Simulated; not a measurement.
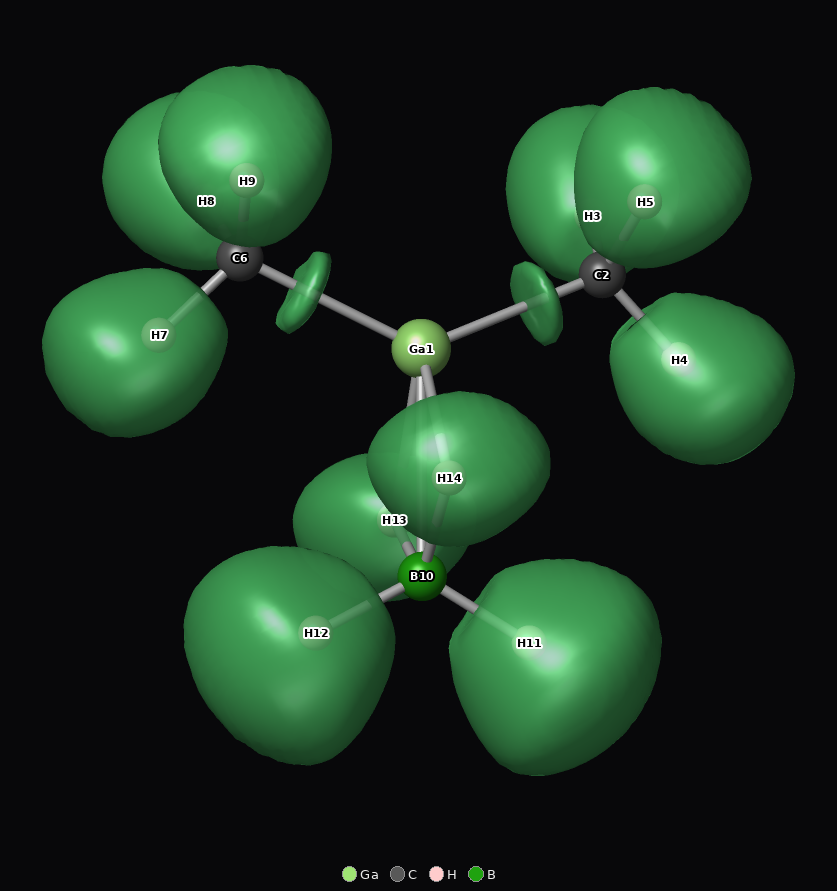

C$_{2}$H$_{10}$BGa. Isosurface of the ELF at 0.85 (green), seen at a tilt. Core shells and regions of very low density are left out.

Geometry: r2SCAN-D4/def2-SVP.

Method: RKS PBE0-D4/def2-TZVP.

Input file:

```
crystal:
  periodic: [false, false, false]
  atoms:
    - {symbol: Ga, position_ang: [0.157159, -0.146054, 0.110831]}
    - {symbol: C, position_ang: [-0.344744, -0.614488, 1.940343]}
    - {symbol: H, position_ang: [-0.302070, -1.704141, 2.095465]}
    - {symbol: H, position_ang: [-1.360947, -0.263756, 2.173505]}
    - {symbol: H, position_ang: [0.353364, -0.154018, 2.658428]}
    - {symbol: C, position_ang: [1.725456, -0.598134, -0.963618]}
    - {symbol: H, position_ang: [1.626858, -0.212074, -1.988908]}
    - {symbol: H, position_ang: [1.868784, -1.689386, -1.009727]}
    - {symbol: H, position_ang: [2.635973, -0.167275, -0.516384]}
    - {symbol: B, position_ang: [-1.312804, 1.145376, -0.928717]}
    - {symbol: H, position_ang: [-2.320986, 1.487169, -0.354080]}
    - {symbol: H, position_ang: [-1.099224, 1.503362, -2.064367]}
    - {symbol: H, position_ang: [-1.306629, -0.143414, -0.936819]}
    - {symbol: H, position_ang: [-0.320169, 1.556832, -0.215952]}
basis:
  gaussian: {orbitals: def2-TZVP, initial_orbitals: start.molden}
hamiltonian: {xc: pbe0, dispersion: d4}
scf: {omitted_lower_state_checks: [starts]}
output: {orbitals: {seedname: orbitals}}
```

Launched as:

```sh
dft run in.yaml --threads 2 --pin off --events-out ev --progress --plain --max-ram 32768MiB --backend cpu
```

Describe the localisation domains.

Answer. The ELF exceeds this value in ten regions around hydrogen nuclei and two lobes of the valence shell of C pointing towards Ga (polar bonds). Profiles from the grid: C–Ga (1.95 Å): the ELF peaks at about 0.90 in the valence shell of C, 0.7 Å from its nucleus, and is about 0.55 at the midpoint. Ga–B (2.22 Å): the ELF peaks at about 0.55 in the valence shell of B, 0.9 Å from its nucleus, and is about 0.40 at the midpoint.

Run time: the PBE0-D4/def2-TZVP single point behind this (14 atoms in its input) took 3.8 s of wall time on 2 threads of AMD EPYC 7R13. The host was shared, so the time is rough. The program was a development build.
